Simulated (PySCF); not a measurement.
**C4H6 (charge +1, doublet): density, localisation and related maps**

Input file:

```
{"job": {"kind": "sp", "xc": "PBE0", "basis": "ma-def2-TZVP", "d3": "d3bj", "grid": 2}, "charge": 1, "multiplicity": 2}
C      2.350843     0.050194     0.063439
C      1.129152    -0.210778     0.117838
C     -0.243901    -0.521235     0.184839
C     -1.262066     0.513619    -0.255976
H      3.412583     0.274296     0.017253
H     -0.410238    -0.897473     1.230471
H     -0.349178    -1.507649    -0.342895
H     -2.271748     0.101221    -0.134341
H     -1.120114     0.785242    -1.312626
H     -1.183002     1.430386     0.346976
```

Launched as:

```sh
OMP_NUM_THREADS=1 python redox_run.py task.json out
```

Geometry: PBE0-D3(BJ)/ma-def2-SVP.

Method: DFT single point, gas phase, functional PBE0 (PySCF).

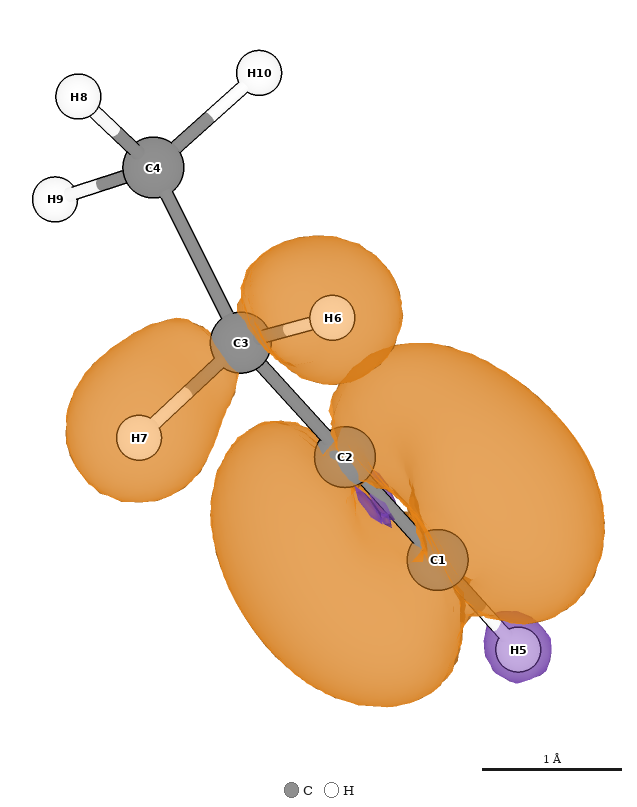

Figure 1. Isosurfaces of the spin density (α minus β) at +0.03 (orange) and −0.03 e/Å³ (purple), seen at an oblique angle.

**Which atoms carry the spin?**

The unpaired spin (1 electron) lies mostly on C1 (about 0.5), C2 (about 0.3) and C3 (about 0.1), in electrons by Hirshfeld's partition.

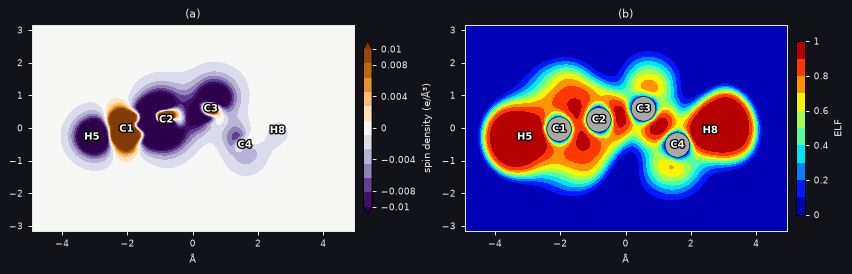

Figure 2. (a) spin density; (b) ELF on the plane of atoms C2, C3 and C4. Grey discs cover the atomic cores in the ELF map.

**Interpret the plot.**

The section cuts through C and H sites.
C–C (1.25 Å): the ELF peaks at about 0.90 between the atoms (a multiple bond).
C–H (1.09 Å): the ELF climbs to about 1 towards the hydrogen, as it does in any bond to H; an ordinary covalent bond to hydrogen.
C–C (1.41 Å): the ELF peaks at about 0.95 between the atoms, as expected for localised, covalent bonding.

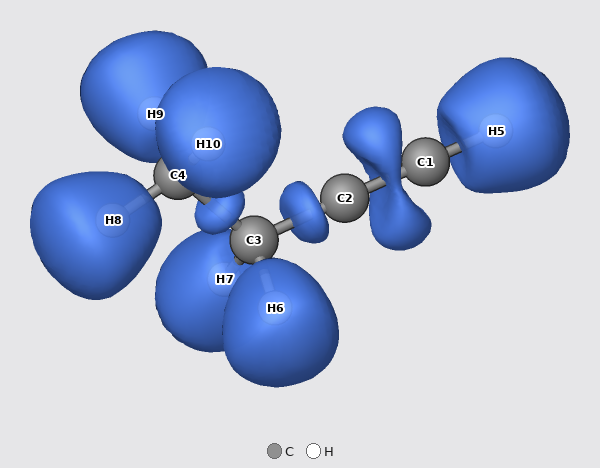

Figure 3. Isosurface of the electron localisation function at 0.85 (blue), seen at a tilt. Only the valence region is drawn (cores and ρ < 0.01 e/Å³ removed).

**Describe the localisation domains.**

The ELF exceeds this value in three regions between bonded C–C atoms (shared pairs) and six regions around hydrogen nuclei.

Cost: the PySCF run behind this (10 atoms in its input) took 24 s (wall time) on one thread of Arm Neoverse N1, with a peak memory of 0.58 GiB. The host was shared, so the time is rough.
